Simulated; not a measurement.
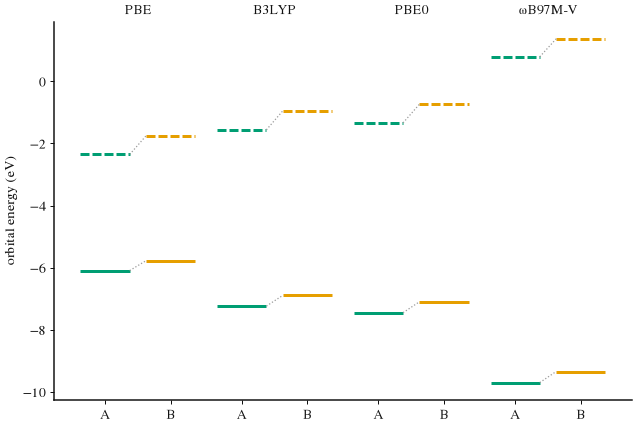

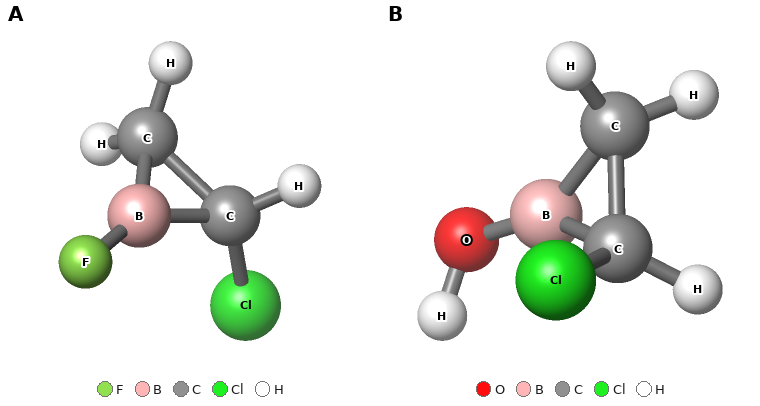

One change: A, C₂H₃BClF (SMILES FB1C[C@@H]1Cl), becomes B, C₂H₄BClO (SMILES OB1C[C@H]1Cl). F on B is replaced by OH. HOMO (solid) and LUMO (dashed) computed in def2-TZVPP at PBE0-D4/def2-TZVP geometries, both minima by their frequencies, gas phase. Empty levels above zero depend strongly on the basis.

Question: What does the change do to HOMO and LUMO?

Answer: PBE: the HOMO rises by 0.32 eV, the LUMO rises by 0.60 eV, and the separation goes from 3.74 to 4.02 eV. B3LYP: the HOMO rises by 0.35 eV, the LUMO rises by 0.61 eV, and the separation goes from 5.68 to 5.94 eV. PBE0: the HOMO rises by 0.35 eV, the LUMO rises by 0.60 eV, and the separation goes from 6.11 to 6.36 eV. ωB97M-V: the HOMO rises by 0.36 eV, the LUMO rises by 0.58 eV, and the separation goes from 10.49 to 10.72 eV.

Question: Do the functionals agree on the effect?

Answer: They agree on the direction for both levels; the HOMO shift lies between 0.32 and 0.36 eV and the LUMO shift between 0.58 and 0.61 eV, while the separations themselves differ by up to 6.8 eV between functionals.
